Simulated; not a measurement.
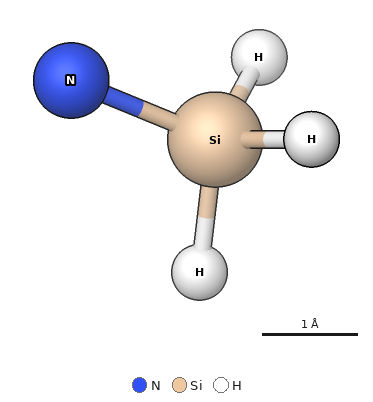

Fig. 1: The structure as given in the input (ball-and-stick view, seen at a tilt).

Geometry relaxation, with input and output: SiNH3

System: SiNH3.
Method: PBE0/def2-SVP, RKS.

Figures and captions count atoms from 1; the log counts them from 0 in places.

Input:
```yaml
crystal:
  periodic: [false, false, false]
  atoms:
    - {symbol: N, position_ang: [0.592100, -0.835200, 0.909500]}
    - {symbol: Si, position_ang: [-0.203700, 0.347600, -0.110000]}
    - {symbol: H, position_ang: [-1.310600, -0.282300, -0.885500]}
    - {symbol: H, position_ang: [0.789500, 0.911800, -1.068900]}
    - {symbol: H, position_ang: [-0.748100, 1.434800, 0.736200]}
basis:
  gaussian: {orbitals: def2-SVP}
hamiltonian: {xc: pbe0}
relax: {}
```

Command:
```bash
dft run in.yaml --threads 1 --pin off --max-ram 3480MiB --events-out events.jsonl --progress --plain --runs-dir runs
```

The program's output:
```
The last accepted step is kept in runs//last_step.txt (removed where the run ends without a failure and the disk answers)
Functional definition: PBE0
  name "PBE0"
  parameter a = 0.25
  parameter kappa = 0.804
  parameter beta = 0.06672455060314922
  exchange = (1 - a)*pbe_x(kappa = kappa, mu = beta*pi^2/3) + a*exact_x
  correlation = pbe_c(beta = beta)
498 factors; integrals over basis functions are off by at most 1.2e-4 eV
mean field evaluation 1: about -9400.8456 eV, gradient 2.1e1 eV
mean field evaluation 2: about -9399.4569 eV, gradient 3.0e1 eV
mean field evaluation 4: about -9401.9848 eV, gradient 5.8e-1 eV
mean field evaluation 8: about -9401.9867 eV, gradient 1.3e-2 eV
mean field evaluation 16: about -9401.9875 eV, gradient 1.3e-3 eV
mean field evaluation 32: about -9401.9703 eV, gradient 6.9e-2 eV
mean field -9401.98748384 eV, -345.5166671352 hartree, gradient 9.2e-6 eV, S^2 0.000000; 2 other end points of the search recorded, 0 dependent functions left out
the calculation of the forces begins
reference -9401.98750398 eV, -345.5166678754 hartree; 12, 12 occupied and 35, 35 virtual orbitals, 498 factors
relax step   1: F+E_penalty+E_count = -9401.98748384 eV  Δ(F+E_penalty+E_count) = +0.000e0 eV  max|allowed force component| = 7.429e-1 eV/Å  Δτ_max = 0.0000 Å  (105 SCF iters, accepted)
these checks for a lower state are left out or cut short: starts, cluster_reference, orbital_swaps, neighbouring_geometries, increment
498 factors; integrals over basis functions are off by at most 1.3e-4 eV
mean field -9402.08392446 eV, -345.5202112625 hartree, gradient 1.9e-6 eV, S^2 0.000000; 0 other end points of the search recorded, 0 dependent functions left out
[... from here on the field's lines of each further geometry are left out, up to the last ...]
relax step   2: F+E_penalty+E_count = -9402.08392446 eV  Δ(F+E_penalty+E_count) = -9.644e-2 eV  max|allowed force component| = 4.624e-1 eV/Å  Δτ_max = 0.1220 Å  (54 SCF iters, accepted)
relax step   3: F+E_penalty+E_count = -9402.12029230 eV  Δ(F+E_penalty+E_count) = -3.637e-2 eV  max|allowed force component| = 6.742e-1 eV/Å  Δτ_max = 0.0523 Å  (57 SCF iters, accepted)
relax step   4: F+E_penalty+E_count = -9402.20559674 eV  Δ(F+E_penalty+E_count) = -8.530e-2 eV  max|allowed force component| = 8.867e-1 eV/Å  Δτ_max = 0.0866 Å  (40 SCF iters, accepted)
relax step   5: F+E_penalty+E_count = -9402.32993427 eV  Δ(F+E_penalty+E_count) = -1.243e-1 eV  max|allowed force component| = 1.083e0 eV/Å  Δτ_max = 0.1115 Å  (34 SCF iters, accepted)
relax step   6: F+E_penalty+E_count = -9402.56068264 eV  Δ(F+E_penalty+E_count) = -2.307e-1 eV  max|allowed force component| = 1.707e0 eV/Å  Δτ_max = 0.1440 Å  (33 SCF iters, accepted)
relax step   7: F+E_penalty+E_count = -9403.08501404 eV  Δ(F+E_penalty+E_count) = -5.243e-1 eV  max|allowed force component| = 2.567e0 eV/Å  Δτ_max = 0.1720 Å  (28 SCF iters, accepted)
relax step   8: F+E_penalty+E_count = -9404.04430334 eV  Δ(F+E_penalty+E_count) = -9.593e-1 eV  max|allowed force component| = 2.585e0 eV/Å  Δτ_max = 0.1949 Å  (28 SCF iters, accepted)
relax step   9: F+E_penalty+E_count = -9403.93226675 eV  Δ(F+E_penalty+E_count) = +1.120e-1 eV  max|allowed force component| = 6.976e0 eV/Å  Δτ_max = 0.1916 Å  (32 SCF iters, rejected (line search))
relax step  10: F+E_penalty+E_count = -9404.43021431 eV  Δ(F+E_penalty+E_count) = -3.859e-1 eV  max|allowed force component| = 1.297e0 eV/Å  Δτ_max = 0.0948 Å  (28 SCF iters, accepted)
relax step  11: F+E_penalty+E_count = -9404.64905779 eV  Δ(F+E_penalty+E_count) = -2.188e-1 eV  max|allowed force component| = 1.196e0 eV/Å  Δτ_max = 0.0966 Å  (27 SCF iters, accepted)
relax step  12: F+E_penalty+E_count = -9404.89143274 eV  Δ(F+E_penalty+E_count) = -2.424e-1 eV  max|allowed force component| = 9.314e-1 eV/Å  Δτ_max = 0.1456 Å  (28 SCF iters, accepted)
relax step  13: F+E_penalty+E_count = -9405.17639387 eV  Δ(F+E_penalty+E_count) = -2.850e-1 eV  max|allowed force component| = 1.439e0 eV/Å  Δτ_max = 0.1950 Å  (29 SCF iters, accepted)
relax step  14: F+E_penalty+E_count = -9405.50782045 eV  Δ(F+E_penalty+E_count) = -3.314e-1 eV  max|allowed force component| = 1.326e0 eV/Å  Δτ_max = 0.2000 Å  (28 SCF iters, accepted)
relax step  15: F+E_penalty+E_count = -9405.77456166 eV  Δ(F+E_penalty+E_count) = -2.667e-1 eV  max|allowed force component| = 1.935e0 eV/Å  Δτ_max = 0.1945 Å  (27 SCF iters, accepted)
relax step  16: F+E_penalty+E_count = -9406.13046393 eV  Δ(F+E_penalty+E_count) = -3.559e-1 eV  max|allowed force component| = 7.051e-1 eV/Å  Δτ_max = 0.1996 Å  (27 SCF iters, accepted)
relax step  17: F+E_penalty+E_count = -9406.17193436 eV  Δ(F+E_penalty+E_count) = -4.147e-2 eV  max|allowed force component| = 3.703e-1 eV/Å  Δτ_max = 0.0873 Å  (27 SCF iters, accepted)
relax step  18: F+E_penalty+E_count = -9406.17484928 eV  Δ(F+E_penalty+E_count) = -2.915e-3 eV  max|allowed force component| = 3.175e-1 eV/Å  Δτ_max = 0.0159 Å  (22 SCF iters, accepted)
relax step  19: F+E_penalty+E_count = -9406.17933009 eV  Δ(F+E_penalty+E_count) = -4.481e-3 eV  max|allowed force component| = 2.206e-1 eV/Å  Δτ_max = 0.0365 Å  (21 SCF iters, accepted)
relax step  20: F+E_penalty+E_count = -9406.17990043 eV  Δ(F+E_penalty+E_count) = -5.703e-4 eV  max|allowed force component| = 1.881e-2 eV/Å  Δτ_max = 0.0072 Å  (23 SCF iters, accepted)
the calculation of the forces begins
reference -9406.17995744 eV, -345.6707376980 hartree; 12, 12 occupied and 35, 35 virtual orbitals, 500 factors
relax step  21: F+E_penalty+E_count = -9406.17993665 eV  Δ(F+E_penalty+E_count) = -3.622e-5 eV  max|allowed force component| = 3.620e-3 eV/Å  Δτ_max = 0.0025 Å  (17 SCF iters, accepted)
```

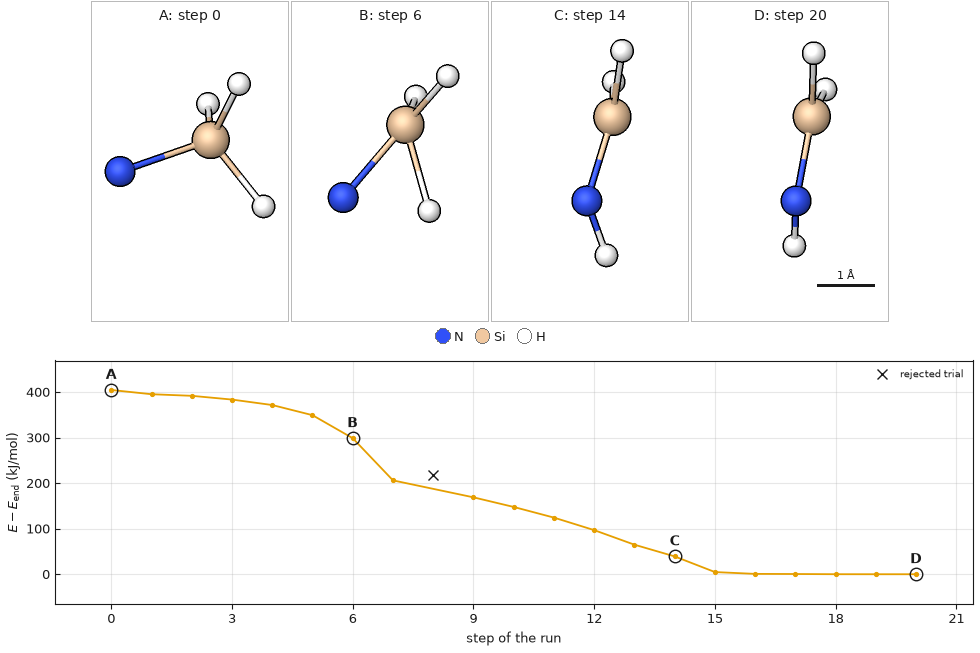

Fig. 2: Frames of the relaxation (ball-and-stick view, seen at a tilt) above the curves, on which the letters mark them (the first geometry is step 0 here and step 1 in the log).

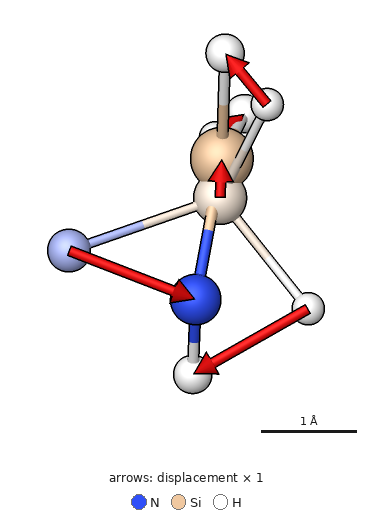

Fig. 3: Start (faint) and end (solid) with the displacements as red arrows, at true length (ball-and-stick view, seen at a tilt). The two geometries are laid on each other by the best rigid fit. The energy falls by 404.5 kJ/mol in 20 geometry steps. The largest force component goes from 0.74 to 0.0036 eV/Å. The line search rejected the trial step at point 8 (counted from 0) and went back. N1 moves most after the best rigid fit: 1.43 Å. By element the largest moves are N 1.43 Å, H 1.40 Å, Si 0.41 Å. Among the contacts that change: N1–H4 2.647 → 1.019 Å, Si2–H4 1.491 → 2.293 Å, N1–Si2 1.753 → 1.604 Å, Si2–H3 1.491 → 1.497 Å. New bonds form: N1–H4 (2.65 → 1.02 Å). Bonds break: Si2–H4 (1.49 → 2.29 Å). Among the angles that change: N1–Si2–H3 110.8° → 129.7°, N1–Si2–H5 109.3° → 118.0°, H3–Si2–H5 109.5° → 112.3°. (Atoms are counted from 1 in the order of the input.)

```
500 factors; integrals over basis functions are off by at most 7.0e-4 eV
mean field -9406.17993665 eV, -345.6707369341 hartree, gradient 4.9e-5 eV, S^2 0.000000; 1 other end points of the search recorded, 0 dependent functions left out
the calculation of the forces begins
reference -9406.17995744 eV, -345.6707376980 hartree; 12, 12 occupied and 35, 35 virtual orbitals, 500 factors
Total energy: -9406.17995744 eV, -345.6707376980 hartree
Atom 0 at     1.002196     0.261171     0.129371 Å, force    -0.000569     0.003424     0.003620 eV/Å
Atom 1 at    -0.582360     0.463188    -0.011863 Å, force    -0.002315    -0.000883    -0.002104 eV/Å
Atom 2 at    -1.547273    -0.179771    -0.959190 Å, force    -0.000134     0.000495     0.000678 eV/Å
Atom 3 at     1.494830    -0.385996    -0.483791 Å, force     0.003201    -0.003517    -0.002980 eV/Å
Atom 4 at    -1.248193     1.418108     0.906774 Å, force    -0.000183     0.000482     0.000785 eV/Å
Dipole moment:    -0.374108    -0.124629    -0.227077 e Å
```

Trajectory as extended XYZ (Å, eV, eV/Å), 21 frames, from step=1 to step=21:
```
5
Properties=species:S:1:pos:R:3:forces:R:3 step=1 energy=-9401.98748
N     0.5921   -0.8352    0.9095    0.4831   0.2128   0.1965
Si   -0.2037    0.3476   -0.1100   -0.5988  -0.7429  -0.2857
H    -1.3106   -0.2823   -0.8855   -0.1819   0.2797  -0.2326
H     0.7895    0.9118   -1.0689    0.3364  -0.0213   0.0257
H    -0.7481    1.4348    0.7362   -0.0388   0.2717   0.2960
5
Properties=species:S:1:pos:R:3:forces:R:3 step=2 energy=-9402.08392
N     0.6879   -0.7624    0.9299   -0.1862   0.3071  -0.4624
Si   -0.2558    0.2974   -0.1231    0.0357  -0.2630   0.3902
H    -1.3861   -0.2314   -0.9578    0.1008   0.0117   0.0551
H     0.8133    0.8589   -1.0185    0.1507  -0.1209   0.0023
H    -0.7401    1.4143    0.7508   -0.1010   0.0651   0.0148
5
Properties=species:S:1:pos:R:3:forces:R:3 step=3 energy=-9402.12029
N     0.7180   -0.7490    0.8939   -0.1442   0.2624  -0.6032
Si   -0.2747    0.3050   -0.1110   -0.0071  -0.1179   0.6742
H    -1.3893   -0.2235   -0.9617    0.0751  -0.0314   0.0183
H     0.8341    0.8155   -0.9980    0.1607  -0.1572   0.0938
H    -0.7690    1.4287    0.7580   -0.0844   0.0441  -0.1831
5
Properties=species:S:1:pos:R:3:forces:R:3 step=4 energy=-9402.20560
N     0.7728   -0.7463    0.8270   -0.3818   0.5316  -0.8429
Si   -0.3077    0.3106   -0.0811    0.1342  -0.2598   0.8867
H    -1.3961   -0.2191   -0.9658    0.0798  -0.0338   0.0449
H     0.8548    0.7620   -0.9408    0.2276  -0.2018   0.1526
H    -0.8047    1.4695    0.7421   -0.0598  -0.0363  -0.2414
5
Properties=species:S:1:pos:R:3:forces:R:3 step=5 energy=-9402.32993
N     0.8350   -0.7294    0.7359   -0.8087   1.0438  -1.0826
Si   -0.3490    0.3148   -0.0483    0.4420  -0.6755   0.9760
H    -1.4097   -0.2149   -0.9666    0.0683   0.0160   0.0589
H     0.8848    0.6950   -0.8581    0.3259  -0.2947   0.2235
H    -0.8418    1.5112    0.7185   -0.0274  -0.0897  -0.1759
5
Properties=species:S:1:pos:R:3:forces:R:3 step=6 energy=-9402.56068
N     0.9015   -0.6739    0.6297   -1.3594   1.7066  -1.5053
Si   -0.3985    0.3127   -0.0203    0.8058  -1.1275   1.1589
H    -1.4334   -0.2029   -0.9739    0.0452   0.0626   0.0441
H     0.9241    0.6015   -0.7559    0.5459  -0.5725   0.4400
H    -0.8745    1.5394    0.7016   -0.0375  -0.0691  -0.1375
5
Properties=species:S:1:pos:R:3:forces:R:3 step=7 energy=-9403.08501
N     0.9703   -0.5861    0.5052   -2.0845   2.5673  -2.1439
Si   -0.4532    0.2976    0.0162    1.2402  -1.4077   1.2364
H    -1.4592   -0.1799   -0.9869   -0.0079   0.0725   0.0427
H     0.9681    0.4843   -0.6379    0.9349  -1.1863   0.9646
H    -0.9068    1.5608    0.6847   -0.0826  -0.0457  -0.0998
5
Properties=species:S:1:pos:R:3:forces:R:3 step=8 energy=-9404.04430
N     0.9990   -0.4605    0.3591   -2.5851   2.3795  -1.7438
Si   -0.5171    0.2876    0.0530    1.9238  -1.4538   0.9399
H    -1.4786   -0.1761   -0.9902   -0.3191   0.1100   0.0306
H     1.0370    0.3487   -0.5207    1.3624  -1.1480   0.7693
H    -0.9211    1.5770    0.6801   -0.3820   0.1123   0.0040
5
Properties=species:S:1:pos:R:3:forces:R:3 step=9 energy=-9403.93227 accepted=F
N     0.9908   -0.3438    0.2400   -4.3095  -4.4559   6.3707
Si   -0.5437    0.2785    0.0741    1.5357  -0.4921   0.1229
H    -1.5267   -0.1715   -0.9704   -0.3814  -0.0073   0.3115
H     1.1609    0.2250   -0.4428    3.6419   5.1457  -6.9764
H    -0.9620    1.5884    0.6804   -0.4868  -0.1903   0.1713
5
Properties=species:S:1:pos:R:3:forces:R:3 step=10 energy=-9404.43021
N     0.9598   -0.4134    0.3231   -1.0624   1.2970  -1.0779
Si   -0.5217    0.2763    0.0690    0.7396  -0.4023   0.2403
H    -1.5015   -0.1770   -0.9756   -0.3042   0.0802   0.1890
H     1.1240    0.3110   -0.5179    1.0308  -0.9063   0.6049
H    -0.9413    1.5797    0.6827   -0.4038  -0.0686   0.0437
5
Properties=species:S:1:pos:R:3:forces:R:3 step=11 energy=-9404.64906
N     0.9322   -0.3762    0.2939   -0.1433   0.3658  -0.3392
Si   -0.5190    0.2912    0.0565   -0.3352   0.0651   0.0329
H    -1.5292   -0.1733   -0.9486   -0.3229   0.0144   0.1336
H     1.2097    0.2675   -0.5078    1.1961  -0.4604   0.0332
H    -0.9745    1.5675    0.6873   -0.3947   0.0151   0.1395
5
Properties=species:S:1:pos:R:3:forces:R:3 step=12 energy=-9404.89143
N     0.9181   -0.3478    0.2693   -0.1124   0.5797  -0.5129
Si   -0.5299    0.3136    0.0379   -0.4637   0.3002   0.0000
H    -1.5785   -0.1735   -0.9302   -0.1484   0.0226   0.2203
H     1.3446    0.2127   -0.5068    0.9314  -0.6216   0.2490
H    -1.0351    1.5718    0.7110   -0.2069  -0.2809   0.0437
5
Properties=species:S:1:pos:R:3:forces:R:3 step=13 energy=-9405.17639
N     0.8765   -0.2808    0.2360    0.9224   1.1979  -1.4395
Si   -0.5641    0.3679    0.0100    0.0506  -0.3423  -0.2180
H    -1.6215   -0.1647   -0.8867   -0.3440  -0.0979  -0.0838
H     1.5196    0.1267   -0.5036   -0.1765  -1.1974   1.2205
H    -1.0913    1.5277    0.7256   -0.4526   0.4396   0.5208
5
Properties=species:S:1:pos:R:3:forces:R:3 step=14 energy=-9405.50782
N     0.8891   -0.1731    0.2057    1.1642   1.2838  -1.3260
Si   -0.5645    0.4349   -0.0154   -0.2122  -0.4155  -0.0496
H    -1.6345   -0.1544   -0.8646   -0.1563  -0.0264  -0.2814
H     1.6372   -0.0343   -0.5197   -0.7306  -0.9766   1.1950
H    -1.2082    1.5036    0.7754   -0.0651   0.1347   0.4621
5
Properties=species:S:1:pos:R:3:forces:R:3 step=15 energy=-9405.77456
N     0.9301   -0.0117    0.1877    1.7041   0.6360  -1.7731
Si   -0.5744    0.4747   -0.0343   -0.3246  -0.2566   0.2335
H    -1.6461   -0.1474   -0.8784    0.1186   0.0558  -0.2819
H     1.7047   -0.2161   -0.5344   -1.9354  -0.1127   1.7691
H    -1.2952    1.4772    0.8407    0.4372  -0.3225   0.0525
5
Properties=species:S:1:pos:R:3:forces:R:3 step=16 energy=-9406.13046
N     0.9523    0.1799    0.1361    0.7051   0.0592  -0.4066
Si   -0.6080    0.4651   -0.0127    0.0859  -0.2452  -0.1590
H    -1.5779   -0.1831   -0.9531   -0.0749   0.1226   0.0050
H     1.5900   -0.3337   -0.4920   -0.6834   0.1512   0.5182
H    -1.2372    1.4484    0.9029   -0.0326  -0.0879   0.0425
5
Properties=species:S:1:pos:R:3:forces:R:3 step=17 energy=-9406.17193
N     0.9825    0.2537    0.1006    0.3703   0.0103   0.1822
Si   -0.5917    0.4545   -0.0097   -0.3410   0.0897  -0.0893
H    -1.5656   -0.1730   -0.9613   -0.0174   0.0045   0.0509
H     1.5386   -0.3826   -0.4623   -0.0648  -0.0136  -0.0703
H    -1.2446    1.4241    0.9140    0.0528  -0.0908  -0.0734
5
Properties=species:S:1:pos:R:3:forces:R:3 step=18 energy=-9406.17485
N     0.9947    0.2523    0.1107   -0.3175   0.1977   0.1939
Si   -0.5935    0.4572   -0.0112    0.2469  -0.0244  -0.0494
H    -1.5671   -0.1755   -0.9626    0.0210   0.0270   0.0656
H     1.5321   -0.3825   -0.4687   -0.0058  -0.1110  -0.1390
H    -1.2469    1.4251    0.9131    0.0554  -0.0894  -0.0711
5
Properties=species:S:1:pos:R:3:forces:R:3 step=19 energy=-9406.17933
N     0.9966    0.2575    0.1284    0.2206  -0.0426  -0.0158
Si   -0.5832    0.4624   -0.0101   -0.1561   0.0200  -0.0278
H    -1.5458   -0.1799   -0.9590   -0.0220   0.0006  -0.0038
H     1.4993   -0.3837   -0.4848   -0.0420   0.0315   0.0451
H    -1.2477    1.4204    0.9067   -0.0005  -0.0095   0.0024
5
Properties=species:S:1:pos:R:3:forces:R:3 step=20 energy=-9406.17990
N     1.0020    0.2622    0.1291   -0.0085  -0.0053  -0.0009
Si   -0.5830    0.4617   -0.0130   -0.0007   0.0188   0.0144
H    -1.5497   -0.1796   -0.9599    0.0061  -0.0012   0.0032
H     1.4961   -0.3855   -0.4821    0.0060  -0.0040  -0.0069
H    -1.2462    1.4179    0.9072   -0.0029  -0.0083  -0.0097
5
Properties=species:S:1:pos:R:3:forces:R:3 step=21 energy=-9406.17994
N     1.0022    0.2612    0.1294   -0.0006   0.0034   0.0036
Si   -0.5824    0.4632   -0.0119   -0.0023  -0.0009  -0.0021
H    -1.5473   -0.1798   -0.9592   -0.0001   0.0005   0.0007
H     1.4948   -0.3860   -0.4838    0.0032  -0.0035  -0.0030
H    -1.2482    1.4181    0.9068   -0.0002   0.0005   0.0008
```

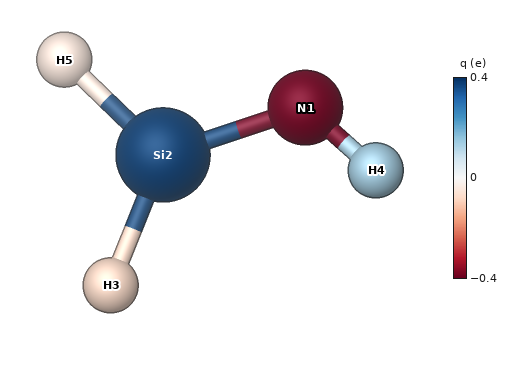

Fig. 4: Mulliken charges, as the colour of each atom (ball-and-stick view, seen on its broad side; atoms are numbered from 1 in the order of the input). By element: N −0.39, Si +0.38 and H −0.08 to +0.13 e.

Key numbers:

- outcome: converged
- total energy: −345.670738 hartree
- basis functions: 47
- largest force: 0.006 eV/Å
- SCF solution under orbital rotations: stable
- dipole moment: 2.19 D
- hardware: 1 thread of Arm Neoverse V2, 112 GiB of memory available, shared host
- wall time: 22 s
- peak memory: 0.098 GiB
